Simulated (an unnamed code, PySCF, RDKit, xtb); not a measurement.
# Solving C3H4FNa, step by step, part 2 of 3

Only the formula C3H4FNa is given. Aim: find the structure of lowest free energy at 200 K, then its properties.

xtb, the unnamed code and PySCF; isolated molecules. Earlier steps stand in the parts before.

## (6) The relaxed candidates

```
label     spin  r2SCAN-D4/def2-SVP (kcal/mol)  r2SCAN-D4/def2-SVP, relaxed (kcal/mol)  time                   note
c987b  singlet                            0.0                                     0.0  37 s                       
c732a  singlet                            2.2                                     8.2  53 s                       
c154a  singlet                            2.9                                     8.9  40 s  same minimum as c919a
c919a  singlet                            1.3                                     8.9  42 s                       
c013a  singlet                            5.5                                    13.2  26 s  same minimum as c102a
c102a  singlet                            5.3                                    13.2  30 s
```

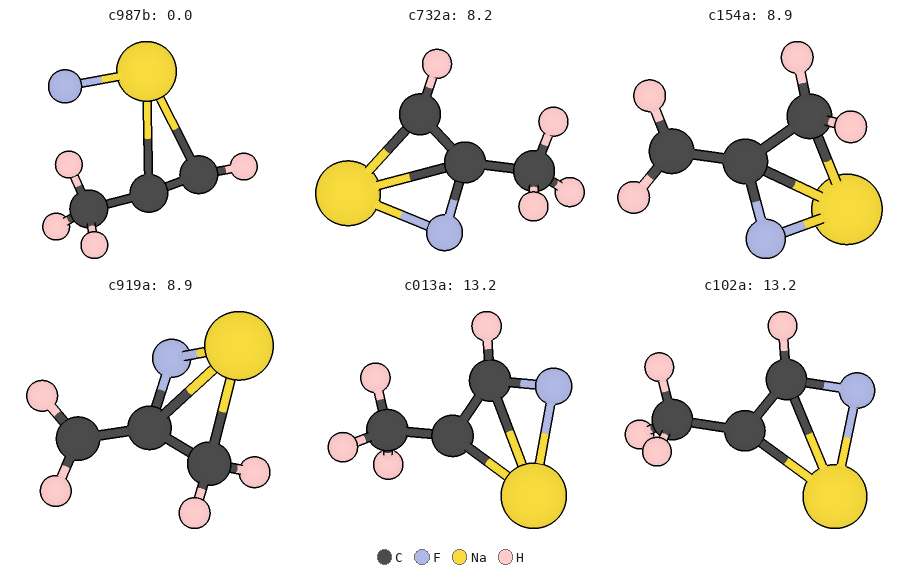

The relaxed structures, with energies at r2SCAN-D4/def2-SVP in kcal/mol.

## (7) Are they minima? Harmonic frequencies

The lowest few in one piece go on as finalists (c102a drops out). Harmonic vibrations at r2SCAN-D4/def2-SVP test each finalist and give the zero-point energy and the thermal terms. The first, c987b:

Contents of input.yaml:

```yaml
basis:
  gaussian: {orbitals: def2-SVP}
crystal:
  periodic: [false, false, false]
  atoms:
    - {symbol: C, position_ang: [-0.532743, 1.189743, 0.124124]}
    - {symbol: C, position_ang: [0.839364, 0.780825, -0.079470]}
    - {symbol: C, position_ang: [2.032968, 0.549048, -0.222068]}
    - {symbol: F, position_ang: [0.120626, 3.839810, 0.820648]}
    - {symbol: Na, position_ang: [1.922492, 3.166256, 0.517545]}
    - {symbol: H, position_ang: [-0.528175, 2.283721, 0.428444]}
    - {symbol: H, position_ang: [-1.116233, 1.069123, -0.802513]}
    - {symbol: H, position_ang: [-1.003547, 0.589754, 0.919122]}
    - {symbol: H, position_ang: [3.027477, 0.174959, -0.391669]}
magnetization: {spin_polarized: false}
hamiltonian: {xc: r2scan, dispersion: d4}
scf: {lower_state_search: off}
phonons: {}
```

Run with:

```sh
dft run input.yaml --threads 1 --pin off --max-ram 2610MiB --events-out events.jsonl --progress --plain --runs-dir runs
```

What it wrote, cut to the lines that bear on the results:

```text
Warning: RAYON_NUM_THREADS=1 ignored (pool sized by the plan → 1); use --threads N
Functional definition: r2SCAN
  name "r2SCAN"
[...]
1029 factors; their error is unknown
[...]
mean field -10298.70241914 eV, -378.4703331922 hartree, gradient 1.8e-6 eV, S^2 0.000000; 0 other end points of the search recorded, 0 dependent functions left out
[...]
reference -10298.70244194 eV, -378.4703340301 hartree; 21, 21 occupied and 70, 70 virtual orbitals, 1029 factors
[...]
Atom 7 at    -1.003547     0.589754     0.919122 Å, force    -0.000002     0.000067     0.000014 eV/Å
Atom 8 at     3.027477     0.174959    -0.391669 Å, force     0.000299    -0.000203     0.000193 eV/Å
Dipole moment:     1.073509    -0.352532    -0.166752 e Å
Vibrations: 72.15 113.10 176.02 234.73 284.86 364.55 420.84 518.95 599.87 619.12 962.21 1038.33 1055.60 1400.60 1440.68 1467.90 2154.88 2617.04 3068.62 3131.03 3450.60 cm⁻¹, zero-point energy 1.561685 eV
Checks for a lower state left out: stability, starts, cluster_reference, orbital_swaps, neighbouring_geometries, increment
```

It took 2.6 min on 1 thread of Intel Xeon Platinum 8259CL at 2.50GHz (Skylake/Cascade Lake), shared host.

## (8) Thermal terms of the finalists

At 200 K and 1 atm, ideal gas, rigid rotor and harmonic oscillator:

```
label                    SMILES     spin  point group  lowest mode (cm⁻¹)  zero-point (kcal/mol)  G − E (kcal/mol)
c987b   [CH3][C]1[CH][Na]1[F] ‡  singlet           Cs                  72                   36.0              24.2
c732a   [CH3][C]1[CH][Na][F]1 ‡  singlet           Cs                 102                   37.3              26.0
c919a  [CH2][C]1[CH2][Na][F]1 ‡  singlet           C1                  74                   36.8              25.1
```

Chiral structures get −RT ln 2 for their mirror image.

‡ marks the bonded skeleton alone, with all bonds drawn single: no Lewis structure was assigned that passes a check against the bond lengths.

## (9) Energies at the top level

Each finalist gets a single point at CCSD(T)/def2-SVP + MP2/def2-TZVPP - MP2/def2-SVP.

c987b, CCSD(T)/def2-SVP:

input.yaml: that of step 7 with these lines changed.

```diff
@@ -1,3 +1 @@
-basis:
-  gaussian: {orbitals: def2-SVP}
 crystal:
@@ -14,5 +12,4 @@
     - {symbol: H, position_ang: [3.027477, 0.174959, -0.391669]}
-magnetization: {spin_polarized: false}
-hamiltonian: {xc: r2scan, dispersion: d4}
-scf: {lower_state_search: off}
-phonons: {}
+basis:
+  gaussian: {orbitals: def2-SVP}
+correlation: {method: ccsd_t, frozen_orbitals: {H: 0, C: 1, Na: 1, F: 1}}
```

Run with:

```sh
dft run input.yaml --threads 1 --pin off --max-ram 2610MiB --events-out events.jsonl --progress --plain --runs-dir runs
```

What it wrote, cut to the lines that bear on the results:

```text
Warning: RAYON_NUM_THREADS=1 ignored (pool sized by the plan → 1); use --threads N
Functional definition: HF
  name "HF"
[...]
911 factors; integrals over basis functions are off by at most 1.3e-3 eV
[...]
mean field -10258.04294453 eV, -376.9761250604 hartree, gradient 1.3e-6 eV, S^2 0.000000; 0 other end points of the search recorded, 0 dependent functions left out
5 core orbitals not correlated: weight in the atoms' cores, before any rotation towards them, 1.000 or more for the frozen orbitals, at most 0.000 for the correlated occupied ones
reference -10258.04294453 eV, -376.9761250604 hartree; 16, 16 occupied and 70, 70 virtual orbitals, 911 factors
second order -16.53266771 eV of doubles, -0.00000000 eV of singles
cycle   1  -16.72763435 eV  change   -1.9e-1 eV  update   1.1e-1
[...]
cycle  10  -17.30146958 eV  change   -3.8e-5 eV  update   3.3e-5
perturbative correction -0.52700561 eV, -0.0193670989 hartree
Total energy: -10275.87141973 eV, -377.6313094391 hartree
```

It took 12 s on 1 thread of Intel Xeon Platinum 8259CL at 2.50GHz (Skylake/Cascade Lake), shared host.

## (10) c987b at MP2/def2-TZVPP

input.yaml: that of step 9 with these lines changed.

```diff
@@ -13,3 +13,4 @@
 basis:
-  gaussian: {orbitals: def2-SVP}
-correlation: {method: ccsd_t, frozen_orbitals: {H: 0, C: 1, Na: 1, F: 1}}
+  gaussian: {orbitals: def2-TZVPP}
+total_charge: 0
+correlation: {method: mp2, frozen_orbitals: {H: 0, C: 1, Na: 1, F: 1}}
```

Run with:

```sh
dft run input.yaml --threads 1 --pin off --max-ram 2610MiB --events-out events.jsonl --progress --plain --runs-dir runs
```

What it wrote, cut to the lines that bear on the results:

```text
Warning: RAYON_NUM_THREADS=1 ignored (pool sized by the plan → 1); use --threads N
[... 2 set-up lines as earlier in the session ...]
[...]
1372 factors; integrals over basis functions are off by at most 1.1e-3 eV
[...]
mean field -10266.63023960 eV, -377.2917023335 hartree, gradient 2.6e-6 eV, S^2 0.000000; 0 other end points of the search recorded, 0 dependent functions left out
5 core orbitals not correlated: weight in the atoms' cores, before any rotation towards them, 1.000 or more for the frozen orbitals, at most 0.000 for the correlated occupied ones
reference -10266.63023960 eV, -377.2917023335 hartree; 16, 16 occupied and 191, 191 virtual orbitals, 1372 factors
second order -25.24805202 eV of doubles, -0.00000000 eV of singles
Total energy: -10291.87829162 eV, -378.2195511315 hartree
```

Wall time 8.1 s (1 thread of Intel Xeon Platinum 8259CL at 2.50GHz (Skylake/Cascade Lake), shared host).

## (11) c732a at CCSD(T)/def2-SVP

Contents of input.yaml:

```yaml
crystal:
  periodic: [false, false, false]
  atoms:
    - {symbol: C, position_ang: [-2.319756, 0.072248, -0.322648]}
    - {symbol: C, position_ang: [-1.038936, 0.652002, 0.162962]}
    - {symbol: C, position_ang: [-0.457952, 1.004901, 1.291602]}
    - {symbol: F, position_ang: [-0.225477, 0.866451, -1.081346]}
    - {symbol: Na, position_ang: [1.399173, 1.660233, 0.121483]}
    - {symbol: H, position_ang: [-2.988621, -0.121088, 0.527717]}
    - {symbol: H, position_ang: [-2.151562, -0.875120, -0.863173]}
    - {symbol: H, position_ang: [-2.828230, 0.755234, -1.024747]}
    - {symbol: H, position_ang: [-1.087570, 0.831050, 2.175350]}
basis:
  gaussian:
    orbitals: def2-SVP
correlation:
  method: ccsd_t
  frozen_orbitals: {H: 0, C: 1, Na: 1, F: 1}
```

Run with:

```sh
dft run input.yaml --threads 1 --pin off --max-ram 2610MiB --events-out events.jsonl --progress --plain --runs-dir runs
```

What it wrote, cut to the lines that bear on the results:

```text
Warning: RAYON_NUM_THREADS=1 ignored (pool sized by the plan → 1); use --threads N
[... 2 set-up lines as earlier in the session ...]
[...]
913 factors; integrals over basis functions are off by at most 1.3e-3 eV
[...]
mean field -10257.46049214 eV, -376.9547203298 hartree, gradient 8.0e-7 eV, S^2 0.000000; 0 other end points of the search recorded, 0 dependent functions left out
5 core orbitals not correlated: weight in the atoms' cores, before any rotation towards them, 1.000 or more for the frozen orbitals, at most 0.000 for the correlated occupied ones
reference -10257.46049214 eV, -376.9547203298 hartree; 16, 16 occupied and 70, 70 virtual orbitals, 913 factors
second order -16.38116892 eV of doubles, -0.00000000 eV of singles
cycle   1  -16.74082978 eV  change   -3.6e-1 eV  update   1.0e-1
[...]
cycle  10  -17.30235793 eV  change   -9.7e-6 eV  update   2.1e-5
perturbative correction -0.54419696 eV, -0.0199988694 hartree
Total energy: -10275.30704703 eV, -377.6105691251 hartree
```

Wall time 12 s (1 thread of Intel Xeon Platinum 8259CL at 2.50GHz (Skylake/Cascade Lake), shared host).

## (12) The ranking

Energies in kcal/mol from c987b; G adds the thermal terms to the CCSD(T)/def2-SVP + MP2/def2-TZVPP - MP2/def2-SVP energy. The columns left of the relaxed level are at the tight-binding geometries.

```
label                    SMILES     spin  GFN2-xTB  HF/STO-3G  r2SCAN-D4/def2-SVP  r2SCAN-D4/def2-SVP, relaxed  HF/def2-SVP  MP2/def2-SVP  CCSD(T)/def2-SVP + MP2/def2-TZVPP - MP2/def2-SVP     G  share at equilibrium     T1
c987b   [CH3][C]1[CH][Na]1[F] ‡  singlet       0.0        0.0                 0.0                          0.0          0.0           0.0                                               0.0   0.0               100.0 %  0.013
c732a   [CH3][C]1[CH][Na][F]1 ‡  singlet      29.1      -56.1                 2.2                          8.2         13.4          16.9                                              15.4  17.2               < 0.1 %  0.014
c919a  [CH2][C]1[CH2][Na][F]1 ‡  singlet      27.4      -40.0                 1.3                          8.9         19.0          20.4                                              18.8  19.8               < 0.1 %  0.013
```

‡ marks the bonded skeleton alone, with all bonds drawn single: no Lewis structure was assigned that passes a check against the bond lengths.

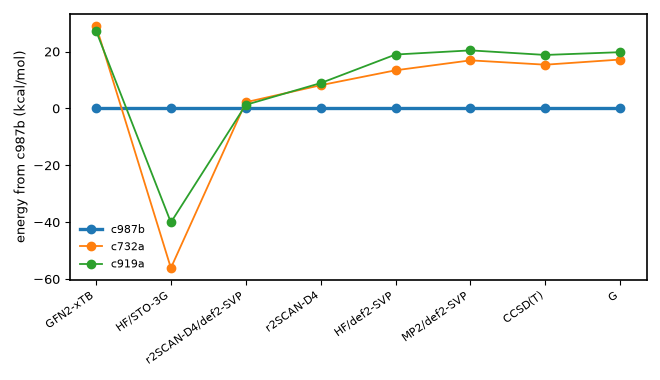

The finalists at each level, measured from c987b.

Lowest found: c987b, `[CH3][C]1[CH][Na]1[F]` ‡, a singlet of point group Cs. Bond lengths: C1–C2 1.446 Å, C2–C3 1.224 Å, C2–Na5 2.687 Å, F4–Na5 1.947 Å, C1–H6 1.136 Å, C1–H7 1.102 Å, C1–H8 1.102 Å, C3–H9 1.076 Å. Some angles: C1–C2–C3 174.3°, C1–C2–Na5 95.7°, C3–C2–Na5 78.5°, C2–Na5–F4 88.2°, C2–C1–H6 107.8°, C2–C1–H7 110.7°, C2–C1–H8 110.7°, C2–C3–H9 170.2°, H6–C1–H7 109.5°, H6–C1–H8 109.5°.

```xyz
9

C    -0.5327    1.1897    0.1241
C     0.8394    0.7808   -0.0795
C     2.0330    0.5490   -0.2221
F     0.1206    3.8398    0.8206
Na    1.9225    3.1663    0.5175
H    -0.5282    2.2837    0.4284
H    -1.1162    1.0691   -0.8025
H    -1.0035    0.5898    0.9191
H     3.0275    0.1750   -0.3917
```

‡ marks the bonded skeleton alone, with all bonds drawn single: no Lewis structure was assigned that passes a check against the bond lengths.

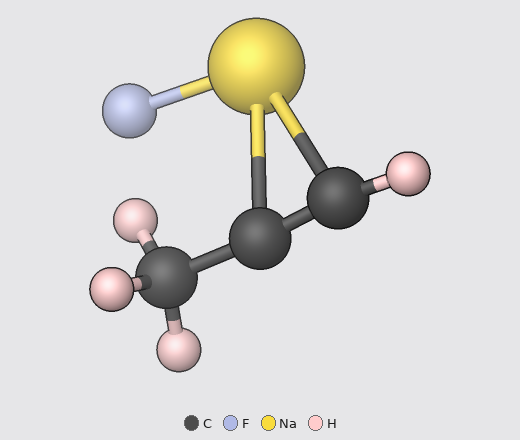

The lowest structure found, seen from a chosen angle (carbon dark grey, fluorine light blue, sodium yellow, hydrogen pink).

## (13) Density, orbitals and dipole (PBE0/def2-TZVPD)

Contents of input.yaml:

```yaml
crystal:
  periodic: [false, false, false]
  atoms:
    - {symbol: C, position_ang: [-0.532743, 1.189743, 0.124124]}
    - {symbol: C, position_ang: [0.839364, 0.780825, -0.079470]}
    - {symbol: C, position_ang: [2.032968, 0.549048, -0.222068]}
    - {symbol: F, position_ang: [0.120626, 3.839810, 0.820648]}
    - {symbol: Na, position_ang: [1.922492, 3.166256, 0.517545]}
    - {symbol: H, position_ang: [-0.528175, 2.283721, 0.428444]}
    - {symbol: H, position_ang: [-1.116233, 1.069123, -0.802513]}
    - {symbol: H, position_ang: [-1.003547, 0.589754, 0.919122]}
    - {symbol: H, position_ang: [3.027477, 0.174959, -0.391669]}
basis:
  gaussian: {orbitals: def2-TZVPD}
output: {forces: true, orbitals: {seedname: orbitals}}
hamiltonian: {xc: pbe0}
```

Run with:

```sh
dft run input.yaml --threads 1 --pin off --max-ram 2610MiB --events-out events.jsonl --progress --plain --runs-dir runs
```

What it wrote, cut to the lines that bear on the results:

```text
Warning: RAYON_NUM_THREADS=1 ignored (pool sized by the plan → 1); use --threads N
Functional definition: PBE0
  name "PBE0"
[...]
1253 factors; their error is unknown
[...]
mean field -10301.98631946 eV, -378.5910143030 hartree, gradient 1.4e-5 eV, S^2 0.000000; 0 other end points of the search recorded, 0 dependent functions left out
[...]
reference -10301.98635946 eV, -378.5910157731 hartree; 21, 21 occupied and 201, 201 virtual orbitals, 1253 factors
[...]
Atom 4 at     1.922492     3.166256     0.517545 Å, force     0.291466    -0.137230    -0.057193 eV/Å
Atom 5 at    -0.528175     2.283721     0.428444 Å, force    -0.034226    -0.470185    -0.128360 eV/Å
Atom 6 at    -1.116233     1.069123    -0.802513 Å, force     0.173479     0.023126     0.245097 eV/Å
Atom 7 at    -1.003547     0.589754     0.919122 Å, force     0.142682     0.152073    -0.217116 eV/Å
Atom 8 at     3.027477     0.174959    -0.391669 Å, force    -0.357458     0.151173     0.065900 eV/Å
Dipole moment:     1.137023    -0.417411    -0.188958 e Å
```

Run time: 14 s. Hardware: 1 thread of Intel Xeon Platinum 8259CL at 2.50GHz (Skylake/Cascade Lake), shared host; peak memory 0.55 GiB.

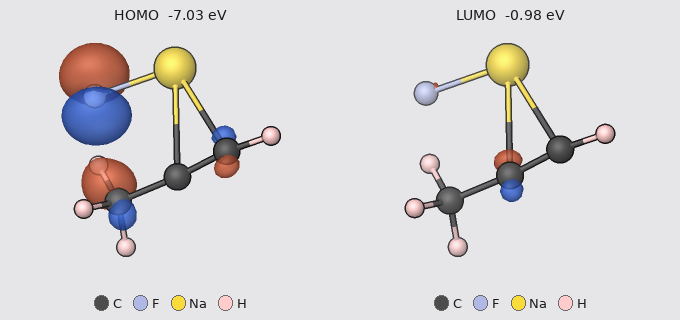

Frontier orbitals of this run, surfaces at ±0.2 Å^-3/2.

## (14) Frequencies after a tight-binding relaxation (GFN2-xTB)

Contents of start.xyz:

```xyz
9
c987b
C     -0.532743     1.189743     0.124124
C      0.839364     0.780825    -0.079470
C      2.032968     0.549048    -0.222068
F      0.120626     3.839810     0.820648
Na     1.922492     3.166256     0.517545
H     -0.528175     2.283721     0.428444
H     -1.116233     1.069123    -0.802513
H     -1.003547     0.589754     0.919122
H      3.027477     0.174959    -0.391669
```

Run with:

```sh
xtb start.xyz --gfn 2 --ohess tight
```

What it wrote, cut to the lines that bear on the results:

```text
[...]
         ::                     SUMMARY                     ::
         :::::::::::::::::::::::::::::::::::::::::::::::::::::
         :: total energy             -13.399313678251 Eh    ::
         :: gradient norm              0.000199650250 Eh/a0 ::
         :: HOMO-LUMO gap              3.043332961613 eV    ::
         ::.................................................::
         :: SCC energy               -13.618505141370 Eh    ::
         :: -> isotropic ES            0.130175120937 Eh    ::
         :: -> anisotropic ES          0.001580749627 Eh    ::
         :: -> anisotropic XC          0.011768756325 Eh    ::
         :: -> dispersion             -0.003523304423 Eh    ::
         :: repulsion energy           0.219191463120 Eh    ::
         :: add. restraining           0.000000000000 Eh    ::
         :: total charge              -0.000000000000 e     ::
         :::::::::::::::::::::::::::::::::::::::::::::::::::::
[...]
          | TOTAL ENERGY              -13.399313678252 Eh   |
          | TOTAL ENTHALPY            -13.333831815453 Eh   |
          | TOTAL FREE ENERGY         -13.375247609764 Eh   |
          | GRADIENT NORM               0.000199618187 Eh/α |
[...]
```

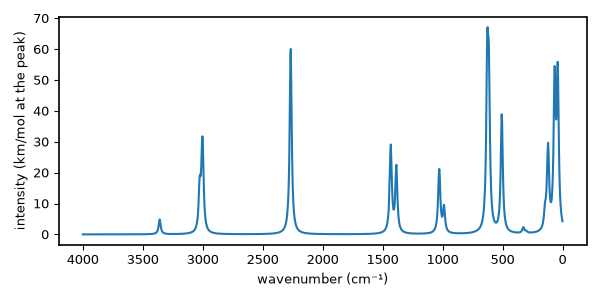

Harmonic infrared spectrum, unscaled, lines broadened by 10 cm⁻¹.

[end of part 2 of 3]
